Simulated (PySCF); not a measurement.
## Run report: C5H3N3S, NMR shielding calculation

System: C5H3N3S.
Method: GIAO OLYP/pcSseg-1 NMR shielding, non-relativistic, gas phase (PySCF 2.14.0).

The run did not end well. The geometry comes from this level: GFN2-xTB.

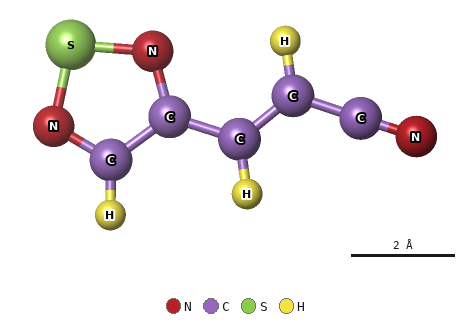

The structure as given in the input (ball-and-stick view, seen on its broad side). Bond lengths as drawn: C–C 1.34 to 1.44 Å, C–H 1.07 to 1.08 Å, C–N 1.15 to 1.33 Å and N–S 1.61 to 1.63 Å.

The input
```
{"job": {"kind": "nmr", "xc": "OLYP", "basis": "pcSseg-1", "pop": true, "scf": {"max_cycle": 1}}, "charge": 0, "multiplicity": 1}
N     -3.970468    -0.552114    -0.631971
C     -2.871692    -0.637930    -0.311670
C     -1.529612    -0.748936     0.082354
C     -0.622785     0.206941    -0.172675
C      0.755894     0.105981     0.225636
C      1.763499     1.079759    -0.013649
N      2.935071     0.735494     0.455895
S      2.811191    -0.723679     1.161062
N      1.242413    -0.943481     0.878112
H     -1.248856    -1.651379     0.608760
H     -0.902205     1.109045    -0.700339
H      1.638749     2.019613    -0.519282
```

The first line tells a small driver script what to run in PySCF; the rest is the geometry in Å.

Command:
```bash
OMP_NUM_THREADS=1 python <driver script> task.json out
```

What the program printed
```
final grid: 116880 points
cycle   1  E = -754.5083812876  dE =  1.589e+00  |g| = 5.551e-01  |ddm| = 3.955e+00
SCF not converged, last energy = -754.5083812876
```

Outcome

- outcome: not converged
- total energy: −754.508381 hartree
- HOMO: −7.22 eV
- LUMO: −4.16 eV
- dipole moment: 7.72 D
- hardware: 1 CPU thread, shared host
- wall time: 6.5 s
- peak memory: 0.64 GiB

Some settings of this run were drawn to be unusual or wrong. The run did not converge. At least one of its steps failed, so the values that rest on that step are not results.

Hardware used: one thread of Arm Neoverse N1. The machine was shared with other jobs.
